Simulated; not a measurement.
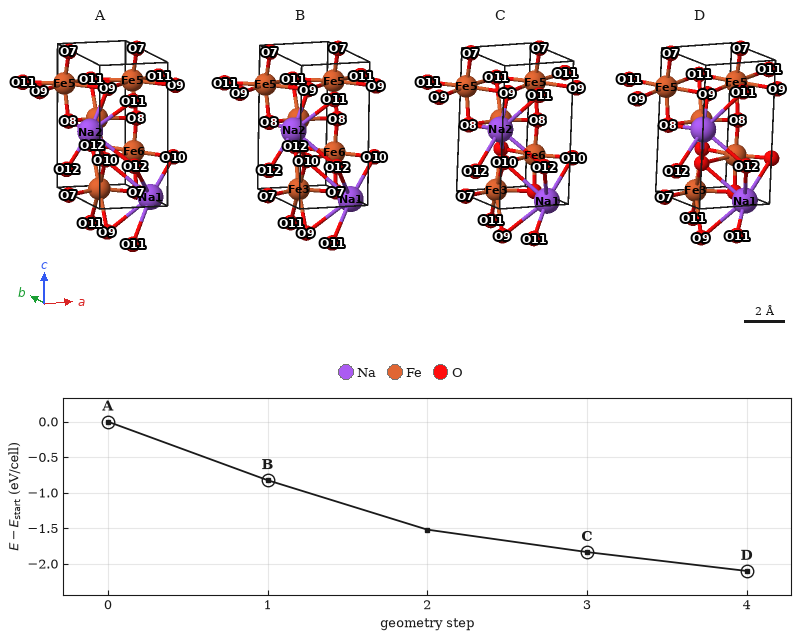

Frames of a relaxation of crystalline NaFe2O3 (a generated structure, set up in P1) (coarse preliminary run), marked on the history of the run. The picture is a ball-and-stick view of the cell of the calculation, seen slightly off an axis.

The calculation used an electronic-structure code, DFT PBE, scalar-relativistic, plane waves, PAW.

The input:
```yaml
crystal:
  lattice:
    - [-3.7067463458, 0.0699835208, -0.0606644964]
    - [-0.0954218344, 0.0137644208, -5.8535116948]
    - [0.1399670415, -7.3520540216, 0.0175014799]
  atoms:
    - { symbol: Na, position: [-0.0256650519, 0.362374133, 0.008297767] }
    - { symbol: Na, position: [0.0562105526, 0.3143452447, 0.4907995747] }
    - { symbol: Fe, position: [0.5029317867, 0.8138394119, 0.007729607], spin: 3.24 }
    - { symbol: Fe, position: [0.4578244554, 0.7979398089, 0.5024194631], spin: 3.24 }
    - { symbol: Fe, position: [0.993680125, 0.8259875813, 0.7506462589], spin: 3.24 }
    - { symbol: Fe, position: [0.9840291365, 0.778049542, 0.2637816424], spin: 3.24 }
    - { symbol: O, position: [1.0011913796, 0.7310339038, -0.013212003], spin: 0.18 }
    - { symbol: O, position: [1.0097236494, 0.7535674074, 0.4988993786], spin: 0.18 }
    - { symbol: O, position: [0.4842469651, 0.5931883752, 0.7401447513], spin: 0.33 }
    - { symbol: O, position: [0.4662115043, 0.6146788649, 0.2389128887], spin: 0.33 }
    - { symbol: O, position: [0.5185794128, 0.0485056846, 0.7347259638], spin: 0.39 }
    - { symbol: O, position: [0.5510360844, 0.0605357621, 0.2768547074], spin: 0.39 }
basis:
  ecutwfc: 420
kpoints:
  mp_grid: { grid: [6, 4, 4] }
hamiltonian:
  xc: pbe
scf:
  occupations: { method: gaussian, width: 0.2 }
  lower_state_search: "off"
output:
  forces: true
  stress: true
  eigenvalues: true
  populations: true
magnetization:
  spin_polarized: true
relax:
  adjacent_minimum: "off"
  f_tol: 0.025
  max_steps: 60
  cell: { stress_tol: 0.25 }
```

Run as
```bash
dft run input.yaml --threads 1 --pin off --max-ram 2560MiB --backend cpu --events-out ev --progress --plain --runs-dir out
```

> What happens along the run?

The run was cut off at its time limit before the relaxation converged, so the last structure is only a point on the way. After 4 geometry steps the energy has fallen by 2.101 eV per cell of the calculation. Largest force component: 5 eV/Å at the start, 0.33 eV/Å at the end. Pressure: 0.78 GPa at the start and 0.11 GPa at the end. The largest move relative to the cell is that of Na2, 0.57 Å roughly along +a. By element the largest moves are Na 0.57 Å, O 0.48 Å, Fe 0.20 Å. The volume changes by −0.2 %, with a 3.708 → 3.772 Å (+1.7 %), b 5.854 → 5.717 Å (−2.3 %), c 7.353 → 7.401 Å (+0.6 %), α 90.3° → 94.0°, β 92.2° → 88.7°, γ 88.1° → 90.9°. Among the contacts that change: Na1–O11 3.192 → 2.285 Å, Na2–O9 2.909 → 2.403 Å, Fe6–O12 2.271 → 1.882 Å, Fe6–O10 2.174 → 2.487 Å. Among the angles between lasting bonds that change: Na2–O8–Fe4 96.8° → 78.9°, O7–Fe3–O12 98.9° → 82.0°, Na2–O8–Fe4 99.3° → 116.1°. The space group stays P1 (No. 1). The run took 8.9 min on 1 thread of AMD EPYC 9R45 96-Core Processor (Zen 5), with other jobs on the host, peak memory 1.1 GiB. From step 0 to 1: Na2 moves most (0.19 Å), volume −2.5 %, energy −0.824 eV per cell of the calculation. From step 1 to 3: Na2 moves most (0.32 Å), volume +0.2 %, energy −1.011 eV per cell of the calculation. From step 3 to 4: O11 moves most (0.20 Å), volume +2.3 %, energy −0.266 eV per cell of the calculation.

```tsv
step	E − E(0), meV/atom	largest force component, eV/Å	pressure, GPa	volume, Å³/atom
0	0.00	4.9535	0.78	13.285
1	-68.64	3.3505	1.17	12.950
2	-126.61	0.7335	2.20	12.869
3	-152.91	0.4933	1.86	12.972
4	-175.06	0.3335	0.11	13.264
```
